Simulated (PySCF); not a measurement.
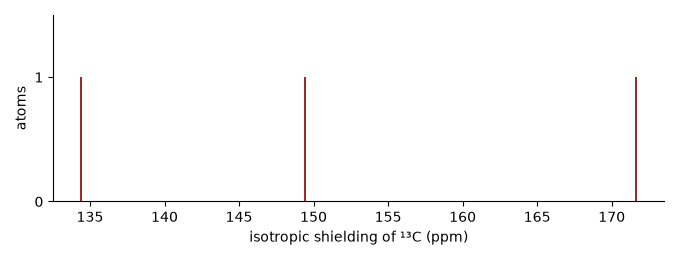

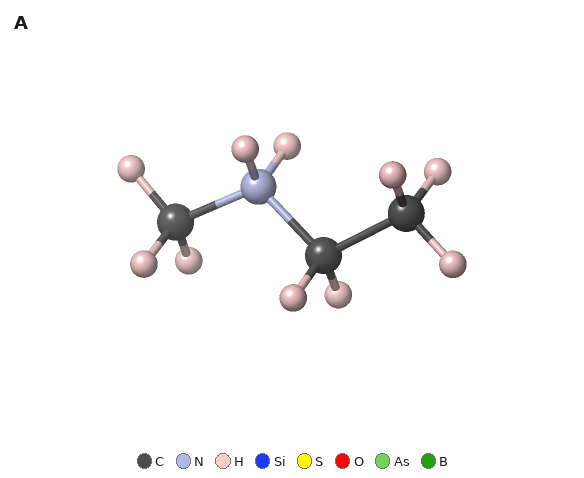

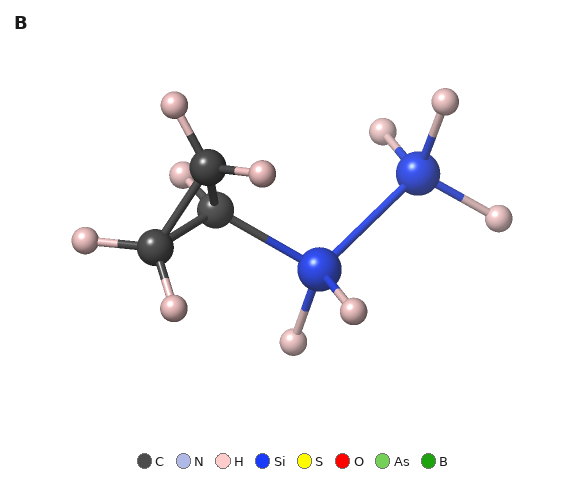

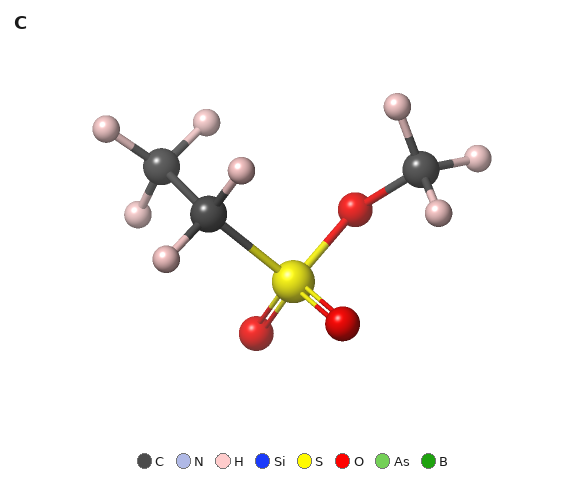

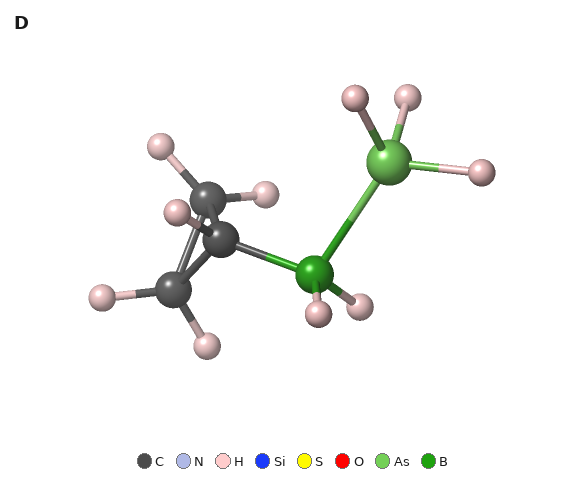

The sticks are computed shieldings of one of the molecules, for one fixed geometry (GFN2-xTB) with near-equal lines merged to their mean. Low shielding means a high chemical shift. Method: GIAO PBE0/pcSseg-1 NMR shielding, non-relativistic, gas phase (PySCF 2.14.0).

Question: Which molecule gives this pattern?

Answer: A, `CC[NH2+]C`. Its 3 C atoms give lines at 134.4, 149.4, 171.6 ppm.

The geometry is semi-empirical. Around Si such bond lengths and angles can be off by a tenth of an ångström or more and by several degrees, and values that hang on the shape move with them.

Cost: 4 timed runs behind this (PBE0/pcSseg-1 NMR shielding; inputs of 14 to 15 atoms) took 8.7 to 18 s of wall time each, on one thread (processor not recorded).
